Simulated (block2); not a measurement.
# AlCl (aluminium monochloride) at DMRG/STO-3G

What is the vertical singlet–triplet gap of AlCl (aluminium monochloride) at DMRG/STO-3G? 

The calculation is run with block2 0.5.4.

1 further run of the same task is left out (set aside as unsound or not needed).

## 1. Starting point

The species is AlCl (2 atoms), meant as a singlet with charge 0. SMILES: `[Al][Cl]`. The bond length is the measured one.

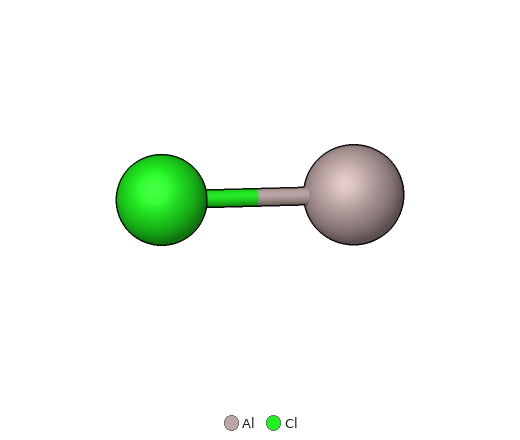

The structure, seen from a chosen angle (aluminium light grey, chlorine green).

## 2. A single-point energy at DMRG/STO-3G

Contents of integrals.py:

```python
import numpy as np
from pyscf import ao2mo, cc, dft, gto, lo, mcscf, mp, scf
from pyscf.tools import fcidump

geom = """
Al     0.00000000     0.00000000     0.00000000
Cl     0.00000000     0.00000000     4.02533018
"""
mol = gto.M(
    atom=geom,
    basis="sto-3g",
    unit="bohr",
    charge=0,
    verbose=4,
)
print("nao: %d" % (mol.nao))
mf = scf.RHF(mol)
mf.conv_tol = 1e-10
mf.max_cycle = 200
mf.kernel()
if not mf.converged:
    mf = mf.newton().run(mf.mo_coeff, mf.mo_occ)
print("reference energy: %.10f" % (mf.e_tot))
# single-reference ladder for comparison
ref = mf
pt = mp.MP2(ref, frozen=10).run()
mycc = cc.CCSD(ref, frozen=10)
mycc.max_cycle = 150
mycc.kernel()
print("MP2 total energy: %.10f" % (pt.e_tot))
if mycc.converged:
    print("CCSD total energy: %.10f" % (mycc.e_tot))
    print(f"CCSD(T) total energy: {mycc.e_tot + mycc.ccsd_t():.10f}")
    print(f"T1 diagnostic: {mycc.get_t1_diagnostic():.4f}")
# a few density functionals on the same geometry and basis
ks = dft.RKS(mol, xc="hse06").set(conv_tol=1e-9, verbose=3).run()
if ks.converged:
    print(f"E(HSE06): {ks.e_tot:.8f}")
ks = dft.RKS(mol, xc="tpssh").set(conv_tol=1e-9, verbose=3).run()
if ks.converged:
    print(f"E(TPSSh): {ks.e_tot:.8f}")
ks = dft.RKS(mol, xc="pbe0").set(conv_tol=1e-9, verbose=3).run()
if ks.converged:
    print("E(PBE0): %.8f" % (ks.e_tot))
ks = dft.RKS(mol, xc="m062x").set(conv_tol=1e-9, verbose=3).run()
if ks.converged:
    print("E(M06-2X): %.8f" % (ks.e_tot))
ks = dft.RKS(mol, xc="revpbe").set(conv_tol=1e-9, verbose=3).run()
if ks.converged:
    print("E(revPBE): %.8f" % (ks.e_tot))
# localise doubly occupied and virtual orbitals apart
mo = mf.mo_coeff.copy()
for a, b in ((10, 15), (15, 18)):
    if b - a > 1:
        mo[:, a:b] = lo.Boys(mol, mo[:, a:b]).kernel()
mf.mo_coeff = mo
# write the integrals of the correlated orbitals
cas = mcscf.CASCI(mf, 8, 10)
h1, ecore = cas.get_h1eff()
fcidump.from_integrals("FCIDUMP", h1, cas.get_h2eff(), 8, 10, nuc=ecore, ms=0)
# exact diagonalisation in the same space
ci = mcscf.CASCI(mf, 8, (5, 5))
ci.fix_spin_(ss=0)
ci.fcisolver.conv_tol = 1e-10
ci.fcisolver.max_cycle = 200
ci.kernel()
print("FCI energy: %.10f" % (ci.e_tot))
```

Contents of block.conf:

```
sym c1
orbitals FCIDUMP
nelec 10
spin 0
irrep 1
occ 2 2 2 2 2 0 0 0
cbias 0.1
schedule
0 50 1E-08 1E-04
3 100 1E-08 1E-05
5 100 1E-09 0.0
end
maxiter 11
sweep_tol 1E-07
fiedler
mem 2g
num_thrds 1
prefix ./tmp
outputlevel 2
onepdm
```

Run with:

```bash
python integrals.py && block2main block.conf
```

Standard output:

```text
$ python integrals.py

[INPUT] verbose = 4
[INPUT] num. atoms = 2
[INPUT] num. electrons = 30
[INPUT] charge = 0
[INPUT] spin (= nelec alpha-beta = 2S) = 0
[INPUT] symmetry False subgroup None
[INPUT] Mole.unit = bohr
[INPUT] Symbol           X                Y                Z      unit          X                Y                Z       unit  Magmom
[INPUT]  1 Al     0.000000000000   0.000000000000   0.000000000000 AA    0.000000000000   0.000000000000   0.000000000000 Bohr   0.0
[INPUT]  2 Cl     0.000000000000   0.000000000000   2.130112997685 AA    0.000000000000   0.000000000000   4.025330180000 Bohr   0.0

nuclear repulsion = 54.9023285339539
number of shells = 10
number of NR pGTOs = 54
number of NR cGTOs = 18
basis = sto-3g
ecp = {}
CPU time:         1.19
nao: 18

******** <class 'pyscf.scf.hf.RHF'> ********
method = RHF
initial guess = minao
damping factor = 0
level_shift factor = 0
DIIS = <class 'pyscf.scf.diis.CDIIS'>
diis_start_cycle = 1
diis_space = 8
diis_damp = 0
SCF conv_tol = 1e-10
SCF conv_tol_grad = None
SCF max_cycles = 200
direct_scf = True
direct_scf_tol = 1e-13
chkfile to save SCF result = tmpa35lpg45
max_memory 1800 MB (current use 107 MB)
Set gradient conv threshold to 1e-05
Initial guess from minao.
[... 17 lines left out ...]
converged SCF energy = -693.656608096927
[... 36 lines left out ...]
CCSD total energy: -693.6945053193
[... 45 lines left out ...]
converged SCF energy = -694.7744392078
[... 88 lines left out ...]
FCI energy: -693.6951993736
[... 65 lines left out ...]
 --> Site =    3-   4 .. Mmps =   50 Ndav =   7 E =   -693.6951993717 Error = 7.88e-07 FLOPS = 5.30e+08 Tdav = 0.03 T = 0.07
[... 13 lines left out ...]
 <-- Site =    5-   6 .. Mmps =    9 Ndav =   1 E =   -693.6951978109 Error = 0.00e+00 FLOPS = 2.75e+08 Tdav = 0.00 T = 0.01
[... 4 lines left out ...]
 <-- Site =    0-   1 .. Mmps =   12 Ndav =   1 E =   -693.6951990236 Error = 8.92e-17 FLOPS = 2.28e+08 Tdav = 0.00 T = 0.03
[... 13 lines left out ...]
 --> Site =    4-   5 .. Mmps =   50 Ndav =   2 E =   -693.6951979179 Error = 1.69e-07 FLOPS = 3.94e+08 Tdav = 0.00 T = 0.04
[... 13 lines left out ...]
 <-- Site =    4-   5 .. Mmps =   25 Ndav =   2 E =   -693.6951979191 Error = 0.00e+00 FLOPS = 1.65e+08 Tdav = 0.01 T = 0.04
[... 13 lines left out ...]
 --> Site =    0-   1 .. Mmps =    3 Ndav =   1 E =   -693.6951990512 Error = 0.00e+00 FLOPS = 2.92e+08 Tdav = 0.00 T = 0.03
[... 4 lines left out ...]
 --> Site =    5-   6 .. Mmps =   58 Ndav =   2 E =   -693.6951993253 Error = 2.13e-14 FLOPS = 6.52e+08 Tdav = 0.00 T = 0.05
[... 11 lines left out ...]
 <-- Site =    5-   6 .. Mmps =   10 Ndav =   1 E =   -693.6951993263 Error = 0.00e+00 FLOPS = 5.95e+08 Tdav = 0.00 T = 0.04
 <-- Site =    4-   5 .. Mmps =   33 Ndav =   2 E =   -693.6951993297 Error = 3.24e-26 FLOPS = 7.57e+08 Tdav = 0.01 T = 0.04
 <-- Site =    3-   4 .. Mmps =   66 Ndav =   3 E =   -693.6951993703 Error = 2.49e-23 FLOPS = 5.03e+08 Tdav = 0.01 T = 0.07
 <-- Site =    2-   3 .. Mmps =   35 Ndav =   1 E =   -693.6951993703 Error = 5.89e-19 FLOPS = 4.73e+08 Tdav = 0.00 T = 0.05
 <-- Site =    1-   2 .. Mmps =   10 Ndav =   1 E =   -693.6951993703 Error = 6.20e-19 FLOPS = 2.15e+08 Tdav = 0.00 T = 0.04
 <-- Site =    0-   1 .. Mmps =    3 Ndav =   1 E =   -693.6951993703 Error = 2.38e-16 FLOPS = 1.88e+07 Tdav = 0.00 T = 0.02
[... 9 lines left out ...]
DMRG Energy = -693.695199370297587
[... 13 lines left out ...]
Environment initialization | Nsites =     8 | Center =     0
 INIT-R <-- Site =    5 ..  Bmem =    80 B Rmem =    80 B T = 0.00
 INIT-R <-- Site =    4 ..  Bmem =    80 B Rmem =   800 B T = 0.00
 INIT-R <-- Site =    3 ..  Bmem =   800 B Rmem = 10.6 KB T = 0.00
 INIT-R <-- Site =    2 ..  Bmem = 10.6 KB Rmem = 57.1 KB T = 0.00
 INIT-R <-- Site =    1 ..  Bmem = 57.1 KB Rmem = 17.8 KB T = 0.00
 INIT-R <-- Site =    0 ..  Bmem = 17.8 KB Rmem = 2.03 KB T = 0.00
Time init sweep =        0.013 | MaxBmem = 57.1 KB | MaxRmem = 17.8 KB
 | Tread = 0.000 | Twrite = 0.005 | Tfpread = 0.000 | Tfpwrite = 0.001 | data = 88.4 KB | cpsd = 65.1 KB | Tasync = 0.000

Expectation | Direction =  forward | BRA bond dimension =  100 | KET bond dimension =  100
 --> Site =    0-   1 .. Nterms =           15 Error =  0.000000000000/ 0.000000000000 FLOPS = 2.17e+06 Tmult = 0.00 T = 0.02
 --> Site =    1-   2 .. Nterms =           13 Error =  0.000000000000/ 0.000000000000 FLOPS = 3.58e+07 Tmult = 0.00 T = 0.02
 --> Site =    2-   3 .. Nterms =           11 Error =  0.000000000000/ 0.000000000000 FLOPS = 1.47e+08 Tmult = 0.00 T = 0.03
 --> Site =    3-   4 .. Nterms =            9 Error =  0.000000000000/ 0.000000000000 FLOPS = 4.26e+08 Tmult = 0.00 T = 0.02
 --> Site =    4-   5 .. Nterms =            7 Error =  0.000000000000/ 0.000000000000 FLOPS = 1.96e+08 Tmult = 0.00 T = 0.02
 --> Site =    5-   6 .. Nterms =            5 Error =  0.000000000000/ 0.000000000000 FLOPS = 5.86e+07 Tmult = 0.00 T = 0.02
 --> Site =    6-   7 .. Nterms =            4 Error =  0.000000000000/ 0.000000000000 FLOPS = 3.79e+07 Tmult = 0.00 T = 0.01
Time elapsed =      0.125
Time sweep =        0.125 | 592 KFLOP/SWP
 | Dmem = 66.3 KB (13%) | Imem = 9.12 KB (92%) | Hmem = 705 KB | Wmem = 9.14 KB | MaxBmem = 34.0 KB | MaxRmem = 26.0 KB
 | Tread = 0.001 | Twrite = 0.006 | Tfpread = 0.001 | Tfpwrite = 0.000 | data = 73.7 KB | cpsd = 48.4 KB | Tasync = 0.000
 | Trot = 0.002 | Tctr = 0.002 | Tint = 0.000 | Tmid = 0.000 | Tdctr = 0.000 | Tdiag = 0.000 | Tinfo = 0.001
 | Teff = 0.006 | Texpt = 0.005 | Tblk = 0.104 | Tmve = 0.021

NPDM Sorting | Nsites =     8 | Nmaxops =  2 | DotSite = 2 | SymbolFree = T | Compressed = T | LowMem = F | Mem = 512 B
 Site =     0 ..  T = 0.000
 Site =     1 ..  T = 0.000
 Site =     2 ..  T = 0.000
 Site =     3 ..  T = 0.000
 Site =     4 ..  T = 0.000
 Site =     5 ..  T = 0.000
 Site =     6 ..  T = 0.000
Ttotal =      0.000

DMRG OCC =   1.994 1.998 1.997 1.997 1.917 0.041 0.041 0.017
```

Wall time 15 s (1 thread of Intel Xeon at 2.50GHz (Skylake/Cascade Lake), shared host); peak memory 0.18 GiB.

## 3. The triplet: a single-point energy at DMRG/STO-3G

Contents of make_fcidump.py:

```python
from pyscf import ao2mo, cc, dft, gto, mcscf, mp, scf
from pyscf.tools import fcidump

mol = gto.M(atom="""
Al     0.000000     0.000000     0.000000
Cl     0.000000     0.000000     2.130113
""", basis="sto-3g", charge=0, spin=2, verbose=3)
print("basis functions               : %d" % (mol.nao))
mf = scf.ROHF(mol)
mf.conv_tol = 1e-10
mf.max_cycle = 200
mf.kernel()
if not mf.converged:
    mf = mf.newton().run(mf.mo_coeff, mf.mo_occ)
print(f"reference energy              : {mf.e_tot:.10f}")
ref = scf.UHF(mol).run(mf.make_rdm1(), conv_tol=1e-10)
pt = mp.MP2(ref, frozen=10).run()
mycc = cc.CCSD(ref, frozen=10)
mycc.max_cycle = 150
mycc.kernel()
print("MP2 total energy              : %.10f" % (pt.e_tot))
if mycc.converged:
    print(f"CCSD total energy             : {mycc.e_tot:.10f}")
    print(f"CCSD(T) total energy          : {mycc.e_tot + mycc.ccsd_t():.10f}")
ks = dft.UKS(mol, xc="hse06").set(conv_tol=1e-9, verbose=3).run(mf.make_rdm1())
if ks.converged:
    print("E(HSE06)                      : %.8f" % (ks.e_tot))
ks = dft.UKS(mol, xc="tpssh").set(conv_tol=1e-9, verbose=3).run(mf.make_rdm1())
if ks.converged:
    print(f"E(TPSSh)                      : {ks.e_tot:.8f}")
ks = dft.UKS(mol, xc="pbe0").set(conv_tol=1e-9, verbose=3).run(mf.make_rdm1())
if ks.converged:
    print(f"E(PBE0)                       : {ks.e_tot:.8f}")
ks = dft.UKS(mol, xc="m062x").set(conv_tol=1e-9, verbose=3).run(mf.make_rdm1())
if ks.converged:
    print(f"E(M06-2X)                     : {ks.e_tot:.8f}")
ks = dft.UKS(mol, xc="revpbe").set(conv_tol=1e-9, verbose=3).run(mf.make_rdm1())
if ks.converged:
    print(f"E(revPBE)                     : {ks.e_tot:.8f}")
occ_no, mo = mcscf.addons.make_natural_orbitals(cc.CCSD(mf.to_uhf(), frozen=10).run())
mf.mo_coeff = mo
cas = mcscf.CASCI(mf, 8, 10)
h1, ecore = cas.get_h1eff()
fcidump.from_integrals("FCIDUMP", h1, cas.get_h2eff(), 8, 10, nuc=ecore, ms=2)
ci = mcscf.CASCI(mf, 8, (6, 4))
ci.fix_spin_(ss=2)
ci.fcisolver.conv_tol = 1e-10
ci.fcisolver.max_cycle = 200
ci.kernel()
print("E(FCI)                        : %.10f" % (ci.e_tot))
```

Contents of input.conf:

```
sym c1
orbitals FCIDUMP
nelec 10
spin 2
irrep 1
occ 2 2 2 2 1 1 0 0
cbias 0.1
schedule
0 25 1E-08 1E-04
3 50 1E-08 1E-04
6 100 1E-08 1E-05
8 100 1E-09 0.0
end
maxiter 14
sweep_tol 1E-07
fiedler
mem 1g
num_thrds 1
prefix ./tmp
outputlevel 1
onepdm
```

Run with:

```bash
python make_fcidump.py && block2main input.conf
```

Standard output:

```text
$ python make_fcidump.py
basis functions               : 18
converged SCF energy = -693.513438441048
reference energy              : -693.5134384410
converged SCF energy = -693.513647158366  <S^2> = 2.0007905  2S+1 = 3.000527
E(UMP2) = -693.522236523771  E_corr = -0.00858936540518982
E(SCS-UMP2) = -693.522932870352  E_corr = -0.00928571198658388
E(UCCSD) = -693.5258702848729  E_corr = -0.01222312650710278
MP2 total energy              : -693.5222365238
CCSD total energy             : -693.5258702849
UCCSD(T) correction = -0.000462225733457656
CCSD(T) total energy          : -693.5263325106

WARN: HOMO 0.049072709476024 >= LUMO -0.019918001753819

WARN: HOMO 0.0655386918831307 >= LUMO -0.0128548791976365

WARN: HOMO 0.057590436544115 >= LUMO -0.0181739105229722

WARN: HOMO 0.0579390312139189 >= LUMO -0.0180779200860192

WARN: HOMO 0.0580520080281194 >= LUMO -0.018081574487346

WARN: HOMO 0.0580504489637742 >= LUMO -0.0180800675011204

WARN: HOMO 0.0580503871592623 >= LUMO -0.0180798781772706

converged SCF energy = -694.352851717877  <S^2> = 2.0009144  2S+1 = 3.0006096
E(HSE06)                      : -694.35285172

WARN: HOMO 0.0581376427070993 >= LUMO -0.0502462087567385

WARN: HOMO 0.080593555795003 >= LUMO -0.0194847672282015

WARN: HOMO 0.0672561692931332 >= LUMO -0.0340807719695758

WARN: HOMO 0.0675159287159158 >= LUMO -0.0338189481148787

WARN: HOMO 0.0675249875246129 >= LUMO -0.0337461235553515

WARN: HOMO 0.0675238824413843 >= LUMO -0.0337593211373488

WARN: HOMO 0.0675239628971557 >= LUMO -0.0337591389864073

converged SCF energy = -694.597454440737  <S^2> = 2.0012238  2S+1 = 3.0008158
E(TPSSh)                      : -694.59745444

WARN: HOMO 0.0340509630886182 >= LUMO -0.00560701597389751

WARN: HOMO 0.0483369127801612 >= LUMO 0.000650109488941508

WARN: HOMO 0.0423893963523627 >= LUMO -0.00346377046968355

WARN: HOMO 0.0428407462065884 >= LUMO -0.00337227322762546

WARN: HOMO 0.0429961745696576 >= LUMO -0.00338844369792191
[... 3 lines left out ...]
WARN: HOMO 0.0429981432626299 >= LUMO -0.00338632606925104
[... 3 lines left out ...]
converged SCF energy = -694.323187688571  <S^2> = 2.0009133  2S+1 = 3.0006088
[... 4 lines left out ...]
WARN: HOMO 0.0145666266449613 >= LUMO 0.0100608772844885
[... 3 lines left out ...]
WARN: HOMO 0.00682970723129556 >= LUMO -0.0216605916162075
[... 3 lines left out ...]
WARN: HOMO 0.00683461954256354 >= LUMO -0.0217632734667226
[... 3 lines left out ...]
WARN: HOMO 0.00683565228011995 >= LUMO -0.0217523543943718
[... 4 lines left out ...]
WARN: HOMO 0.0835337865672077 >= LUMO -0.0415777670289709
[... 3 lines left out ...]
WARN: HOMO 0.09470310841629 >= LUMO -0.036694821055393
[... 3 lines left out ...]
WARN: HOMO 0.094985280627065 >= LUMO -0.0361207569602107
[... 3 lines left out ...]
WARN: HOMO 0.0949827188787981 >= LUMO -0.0361254028089204
[... 42 lines left out ...]
integral sym error =            0
[... 21 lines left out ...]
Sweep =    2 | Direction =  forward | Bond dimension =   25 | Noise =  1.00e-04 | Dav threshold =  1.00e-08
Time elapsed =      1.275 | E =    -693.5263765160 | DE = -2.47e-05 | DW = 6.16808e-05

Sweep =    3 | Direction = backward | Bond dimension =   50 | Noise =  1.00e-04 | Dav threshold =  1.00e-08
Time elapsed =      1.573 | E =    -693.5263937523 | DE = -1.72e-05 | DW = 3.19635e-07

Sweep =    4 | Direction =  forward | Bond dimension =   50 | Noise =  1.00e-04 | Dav threshold =  1.00e-08
Time elapsed =      1.802 | E =    -693.5263943340 | DE = -5.82e-07 | DW = 1.91750e-06

Sweep =    5 | Direction = backward | Bond dimension =   50 | Noise =  1.00e-04 | Dav threshold =  1.00e-08
Time elapsed =      2.156 | E =    -693.5264004102 | DE = -6.08e-06 | DW = 3.78155e-07

Sweep =    6 | Direction =  forward | Bond dimension =  100 | Noise =  1.00e-05 | Dav threshold =  1.00e-08
Time elapsed =      2.508 | E =    -693.5264004331 | DE = -2.29e-08 | DW = 2.95586e-09

Sweep =    7 | Direction = backward | Bond dimension =  100 | Noise =  1.00e-05 | Dav threshold =  1.00e-08
Time elapsed =      2.831 | E =    -693.5264004341 | DE = -1.03e-09 | DW = 7.64193e-10

Sweep =    8 | Direction =  forward | Bond dimension =  100 | Noise =  0.00e+00 | Dav threshold =  1.00e-09
Time elapsed =      3.239 | E =    -693.5264004355 | DE = -1.36e-09 | DW = 4.54590e-15

Final canonical form =  LLLLLLLC 6
DMRG Energy = -693.526400435488654
npdm string = ['(C+D)0']

Build NPDM MPO | Nsites =     8 | Nmaxops =  2 | SymbolFree = T | Cutoff = 0.00e+00
 Site =     0 /     8 .. L =        4 R =        1 M =            0 Tmid = 0.000 T = 0.000
 Site =     1 /     8 .. L =        4 R =       15 M =           15 Tmid = 0.000 T = 0.000
 Site =     2 /     8 .. L =        4 R =       13 M =           13 Tmid = 0.000 T = 0.000
 Site =     3 /     8 .. L =        4 R =       11 M =           11 Tmid = 0.000 T = 0.000
 Site =     4 /     8 .. L =        4 R =        9 M =            9 Tmid = 0.000 T = 0.000
 Site =     5 /     8 .. L =        4 R =        7 M =            7 Tmid = 0.000 T = 0.000
 Site =     6 /     8 .. L =        4 R =        5 M =            5 Tmid = 0.000 T = 0.000
 Site =     7 /     8 .. L =        1 R =        4 M =            4 Tmid = 0.000 T = 0.000
Ttotal =      0.000

Expectation | Direction = backward | BRA bond dimension =  100 | KET bond dimension =  100
Time elapsed =      0.135
NPDM Sorting | Nsites =     8 | Nmaxops =  2 | DotSite = 2 | SymbolFree = T | Compressed = T | LowMem = F | Mem = 512 B
Ttotal =      0.000

DMRG OCC =   2.000 1.999 1.995 1.983 1.001 1.001 0.012 0.009
```

It took 24 s on 1 thread of Intel Xeon at 2.50GHz (Skylake/Cascade Lake), shared host; peak memory 0.18 GiB.

## 4. Outcome

Level: DMRG/STO-3G, 10 core orbitals frozen.

```
                                          quantity          value
                  run 1, DMRG/STO-3G: total energy  -693.69520 Eh
run 1, DMRG/STO-3G: T1 diagnostic of the CCSD step          0.008
                             triplet: total energy  -693.52640 Eh
  vertical energy of the triplet above the singlet       4.593 eV
```

At this shape the triplet lies 4.59 eV (106 kcal/mol) above the singlet. In a minimal basis such a difference can be off by several eV, whatever the method.
